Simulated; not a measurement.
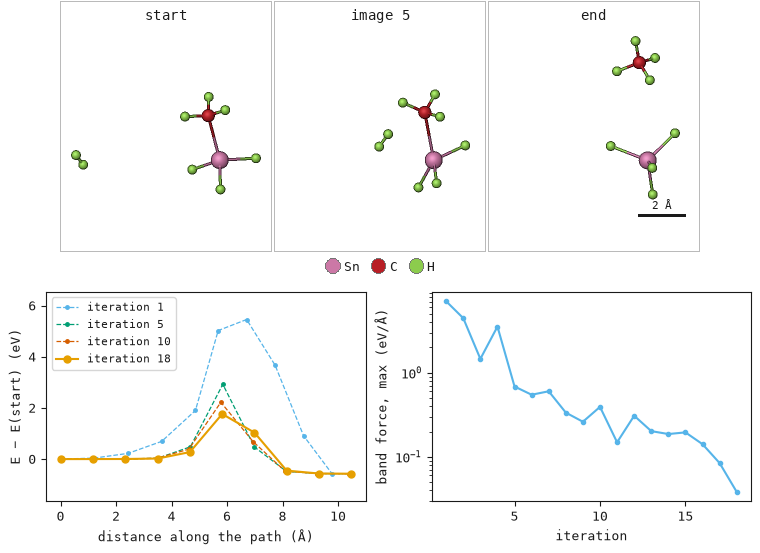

A nudged-elastic-band calculation for CH₈Sn, made up at the start of CH₆Sn and H2. Images are numbered from 0 (start) to 9 (end). The plot follows the band through its iterations. A ball-and-stick model, seen at a tilt.

All numbers below come from an electronic-structure code, RKS B3LYP/def2-mTZVP. Settings: 8 movable images; no climbing image; force threshold 0.05 eV/Å; iteration limit 22; starting path through a guess of the saddle point.

Q: How did the profile develop, and is the result final?

A: The run is converged, with reservations. The band converged in 18 iterations. The largest component of the band force went from 7.1 to 0.038 eV/Å. No image climbed, so unless symmetry puts the highest image on the saddle point, the true maximum along this path can be higher. The first iteration put the highest image at 5.46 eV. The energy climbs by 1.76 eV to image 5 and then falls by 2.34 eV, so the end point sits at −0.57 eV.

Limits of the set-up: the start holds two separate molecules, 4.8 Å apart at their closest, whose relative position is a soft coordinate and is computed without a dispersion correction.

The run took 11 min on 1 thread of Intel(R) Xeon(R) Platinum 8259CL CPU @ 2.50GHz (Skylake/Cascade Lake), with other jobs on the host, peak memory 0.17 GiB.
